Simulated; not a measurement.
# Calculations on BH$_{3}$SeO

## 1. Relaxation

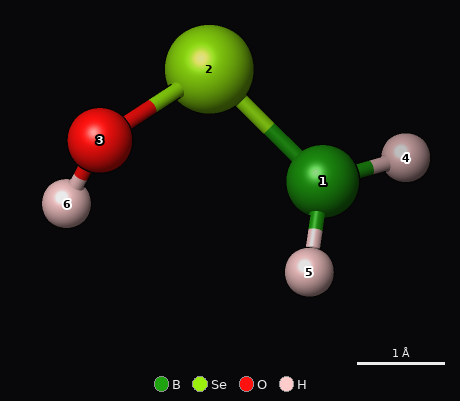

BH₃SeO, before the relaxation. Style: ball-and-stick. Shown at a tilt.

All numbers below come from RKS PBE0-D4/def2-TZVP.

Input
```yaml
crystal:
  periodic: [false, false, false]
  atoms:
    - {symbol: B, position_ang: [-0.881680, -0.085160, -0.586700]}
    - {symbol: Se, position_ang: [0.455920, -1.130280, 0.161260]}
    - {symbol: O, position_ang: [1.278910, 0.039920, 1.296410]}
    - {symbol: H, position_ang: [-1.594930, -0.600780, -1.352040]}
    - {symbol: H, position_ang: [-0.978240, 1.045080, -0.315960]}
    - {symbol: H, position_ang: [1.720010, 0.731220, 0.797040]}
basis:
  gaussian: {orbitals: def2-TZVP}
hamiltonian: {xc: pbe0, dispersion: d4}
relax: {f_tol: 0.005, max_steps: 200}
```

> Predict the outcome.

The atom that moves furthest after the best rigid fit is H6 (0.21 Å). Largest moves by element: H 0.21 Å, Se 0.08 Å, O 0.07 Å, B 0.05 Å. Near-neighbour distances that change, for instance: B1–H4 1.166 → 1.194 Å, Se2–O3 1.826 → 1.804 Å, B1–Se2 1.855 → 1.875 Å. Bond angles that change, for instance: Se2–O3–H6 110.2° → 107.0°, Se2–B1–H4 117.2° → 114.1°, H4–B1–H5 122.0° → 124.6°. After 12 geometry steps the energy has fallen by 0.042 eV. Largest force component: 0.61 eV/Å at the start, 0.0011 eV/Å at the end. The run took about 30 core-seconds on a shared host.

History of the run:

| step | E − E(0), eV | largest force component, eV/Å |
| --- | --- | --- |
| 0 | 0.0000 | 0.6070 |
| 1 | -0.0353 | 0.2285 |
| 2 | -0.0383 | 0.1791 |
| 3 | -0.0409 | 0.0396 |
| 4 | -0.0411 | 0.0162 |
| 5 | -0.0415 | 0.0385 |
| 6 | -0.0417 | 0.1136 |
| 7 | -0.0421 | 0.0534 |
| 8 | -0.0421 | 0.0715 |
| 9 | -0.0424 | 0.0167 |
| 10 | -0.0424 | 0.0112 |
| 11 | -0.0424 | 0.0085 |
| 12 | -0.0424 | 0.0011 |

The structure at the end:

```xyz
6

B    -0.9210   -0.0606   -0.6034
Se    0.4793   -1.0519    0.1538
O     1.2390    0.0986    1.3179
H    -1.5827   -0.6714   -1.3870
H    -1.1048    1.0765   -0.3067
H     1.8903    0.6087    0.8254
```

After the run, drawn alike:

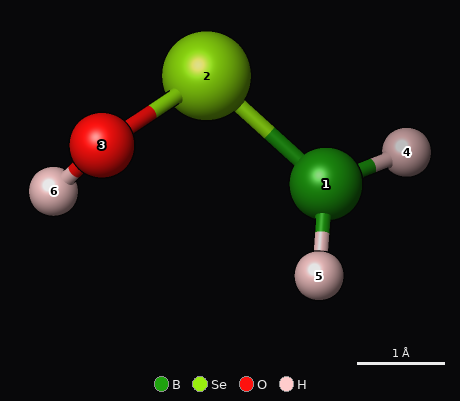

## 2. Relaxation

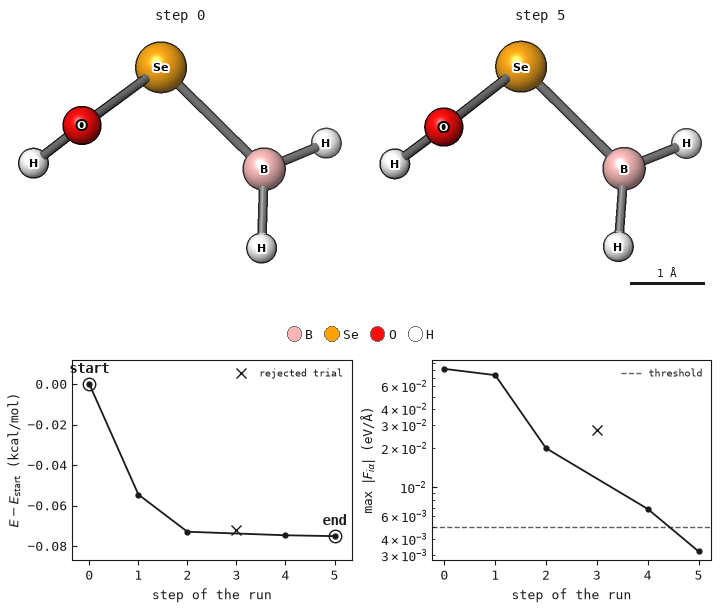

First and last geometry of a constrained relaxation of BH$_{3}$SeO, with the history of the run. A ball-and-stick model, seen at a tilt.

These are results of RKS PBE0-D4/def2-TZVP, not measurements.

Input file:
```yaml
crystal:
  periodic: [false, false, false]
  atoms:
    - {symbol: B, position_ang: [-0.921287, -0.059714, -0.603099]}
    - {symbol: Se, position_ang: [0.566341, -1.114590, 0.200798]}
    - {symbol: O, position_ang: [1.327294, 0.035048, 1.364974]}
    - {symbol: H, position_ang: [-1.583723, -0.669769, -1.386647]}
    - {symbol: H, position_ang: [-1.104015, 1.077437, -0.306055]}
    - {symbol: H, position_ang: [1.978856, 0.544758, 0.872418]}
basis:
  gaussian: {orbitals: def2-TZVP}
hamiltonian: {xc: pbe0, dispersion: d4}
relax: {f_tol: 0.005, max_steps: 200, constraints: [{distance: [0, 1]}]}
```

### Did the run converge, and what did it change?

It converged. After 4 accepted moves (5 points after the start) the energy has fallen by 0.08 kcal/mol. The largest force component goes from 0.082 to 0.0032 eV/Å. The line search rejected the trial step at point 3 of the run, counted from 0. The atom that moves furthest after the best rigid fit is H5 (0.053 Å). By element the largest moves are H 0.053 Å, O 0.033 Å, Se 0.009 Å, B 0.007 Å. Bond angles that change, for instance: Se2–B1–H5 121.3° → 118.9°. The run took roughly 15 core-seconds on a shared host.

## 3. Scan

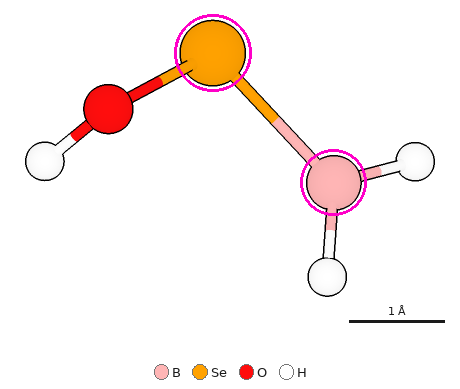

Energy scan for BH3SeO, in which the B1–Se2 distance is varied, with all other coordinates relaxed. The picture shows the minimum geometry. The ringed atoms are those of the scanned coordinate. A ball-and-stick model, seen at a tilt.

Computed with an electronic-structure code: CCSD(T), PBE-D4, PBE0-D4, r2SCAN-D4, B3LYP-D4, wB97M-V, basis def2-TZVPP, on geometries relaxed under the constraint at PBE0-D4/def2-TZVP. Coupled cluster with a frozen core. Energies are counted from the PBE0-D4/def2-TZVP minimum geometry at the same level.

```xyz
6

B    -0.9213   -0.0597   -0.6031
Se    0.4785   -1.0523    0.1533
O     1.2395    0.0973    1.3175
H    -1.5837   -0.6698   -1.3866
H    -1.1040    1.0774   -0.3061
H     1.8910    0.6070    0.8250
```

Question: Predict the energy profile (the distance: 1.688, 1.725, 1.781, 1.845, 1.875, 1.916, 1.993, 2.075, 2.161, 2.250 Å).

Answer: Energies in kJ/mol.

```tsv
distance (Å)	CCSD(T)	PBE-D4	PBE0-D4	r2SCAN-D4	B3LYP-D4	wB97M-V
1.688	47.8	42.0	41.9	41.1	46.4	43.8
1.725	31.2	28.7	27.4	27.2	30.2	27.9
1.781	11.9	10.7	9.8	9.8	11.6	10.1
1.845	1.5	1.3	0.9	0.9	1.5	1.0
1.875	0.0	0.0	0.0	0.0	0.0	0.0
1.916	0.8	1.0	1.5	1.4	0.7	1.5
1.993	9.4	9.3	11.0	10.7	8.7	11.1
2.075	26.0	24.9	28.2	27.4	24.1	28.4
2.161	48.7	46.1	51.2	49.8	45.2	51.7
2.250	75.5	71.1	78.2	76.0	70.2	79.2
```

With CCSD(T): the lowest computed point lies at the distance 1.875 Å (0.0 kJ/mol). The end points stand at 47.8 kJ/mol (1.688 Å) and 75.5 kJ/mol (2.250 Å). The curvature at the lowest point is about 21 eV/Å² (3.4 mdyn/Å). The well is steeper on the short side, as for any bond. At 2.250 Å the levels give B3LYP-D4 70.2 kJ/mol, PBE-D4 71.1 kJ/mol, CCSD(T) 75.5 kJ/mol, r2SCAN-D4 76.0 kJ/mol, PBE0-D4 78.2 kJ/mol, wB97M-V 79.2 kJ/mol. Closest to CCSD(T) there is r2SCAN-D4.

## 4. Scan

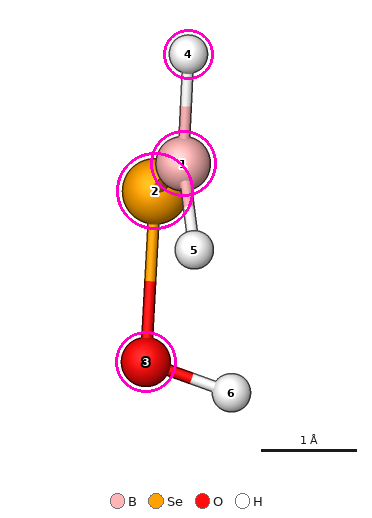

Energy scan for BH$_{3}$SeO, in which the H4–B1–Se2–O3 dihedral angle is varied, with the rest of the molecule carried along rigidly. The picture shows the minimum geometry. The ringed atoms are those of the scanned coordinate. The picture is a ball-and-stick view, seen almost along the central bond, with a slight tilt.

Single-point energies from the program with PBE0-D4, wB97M-V, r2SCAN-D4 in the def2-TZVPP basis, on geometries moved rigidly from the minimum at PBE0-D4/def2-TZVP. Energies are counted from the PBE0-D4/def2-TZVP minimum geometry at the same level.

The input:
```yaml
crystal:
  periodic: [false, false, false]
  atoms:
    - {symbol: B, position_ang: [-0.921287, -0.059714, -0.603099]}
    - {symbol: Se, position_ang: [0.478516, -1.052313, 0.153338]}
    - {symbol: O, position_ang: [1.239468, 0.097325, 1.317514]}
    - {symbol: H, position_ang: [-1.583723, -0.669769, -1.386647]}
    - {symbol: H, position_ang: [-1.104015, 1.077437, -0.306055]}
    - {symbol: H, position_ang: [1.891030, 0.607035, 0.824958]}
basis:
  gaussian: {orbitals: def2-TZVPP}
hamiltonian: {xc: pbe0, dispersion: d4}
output: {orbitals: {seedname: orbitals}}
```

> What energies does the calculation give (the dihedral: −177.9, −164.2, −138.5, −112.8, −87.0, −61.3, −35.6, −9.9°)?

Energies in eV.

```csv
dihedral angle (°),PBE0-D4,wB97M-V,r2SCAN-D4
−177.9,0.000,0.000,0.000
−164.2,0.054,0.054,0.054
−138.5,0.429,0.424,0.438
−112.8,1.067,1.045,1.099
−87.0,1.518,1.468,1.579
−61.3,1.034,1.004,1.075
−35.6,0.415,0.403,0.431
−9.9,0.068,0.065,0.070
```

With PBE0-D4: the lowest computed point lies at the dihedral −177.9° (0.000 eV). A local maximum lies at −87.0° (1.518 eV). The highest point, at −87.0°, lies 1.518 eV above the lowest and gives an upper estimate of the barrier to rotation, since the rotor is rigid. At −87.0° the levels give wB97M-V 1.468 eV, PBE0-D4 1.518 eV, r2SCAN-D4 1.579 eV.

As a plot:

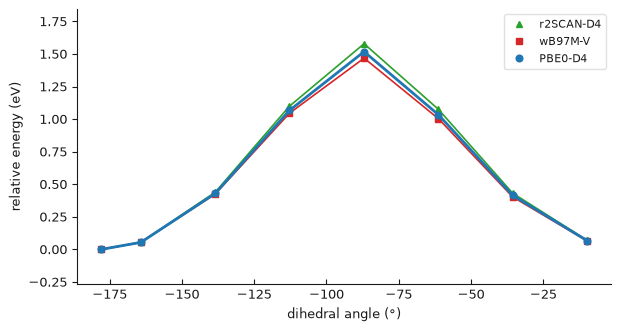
